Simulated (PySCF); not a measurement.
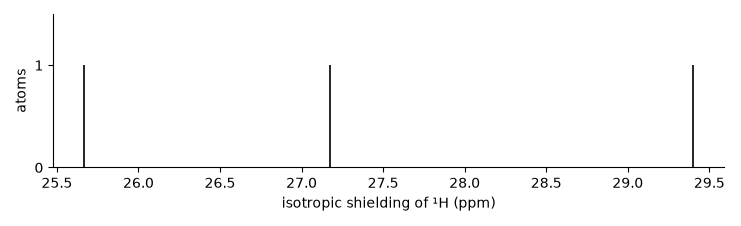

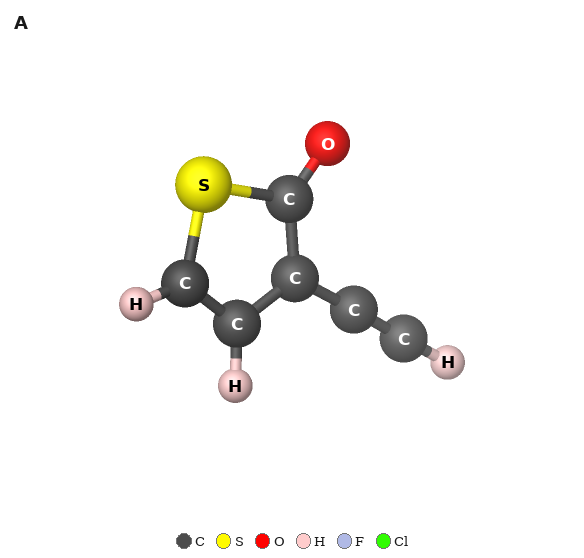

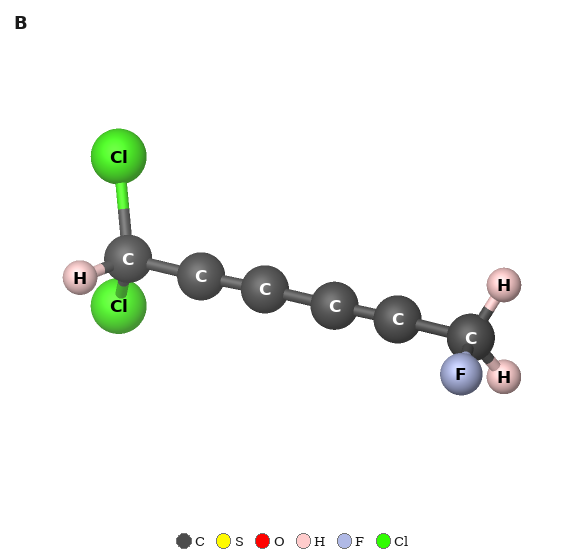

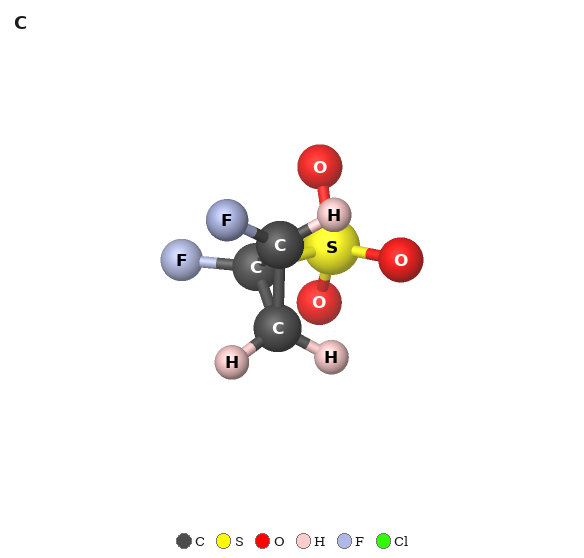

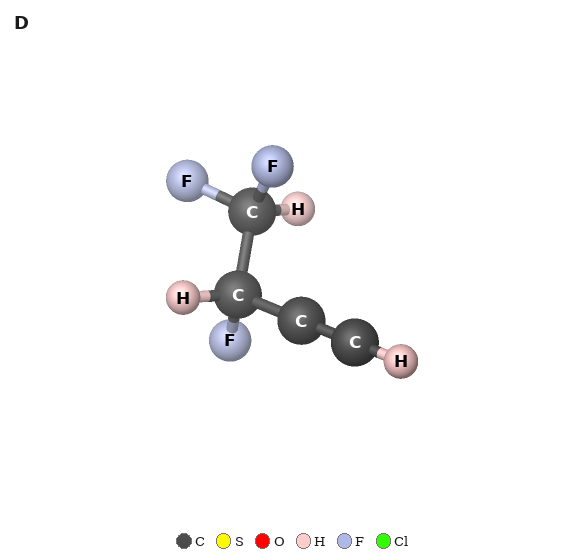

The sticks are computed shieldings of one of the molecules, for one fixed geometry (GFN2-xTB) with near-equal lines merged to their mean. Low shielding means a high chemical shift. Method: GIAO PBE0/pcSseg-1 NMR shielding, non-relativistic, gas phase (PySCF 2.14.0).

> Match the spectrum to a structure.

A, `C#Cc1ccsc1[O-]`. Its 3 H atoms give lines at 25.66, 27.17, 29.40 ppm.

Run times: 4 timed runs behind this (PBE0/pcSseg-1 NMR shielding; inputs of 10 to 12 atoms) took 15 to 36 s of wall time each, on one thread of Arm Neoverse N1 or Arm Neoverse V1. The hosts were shared, so the times are rough.
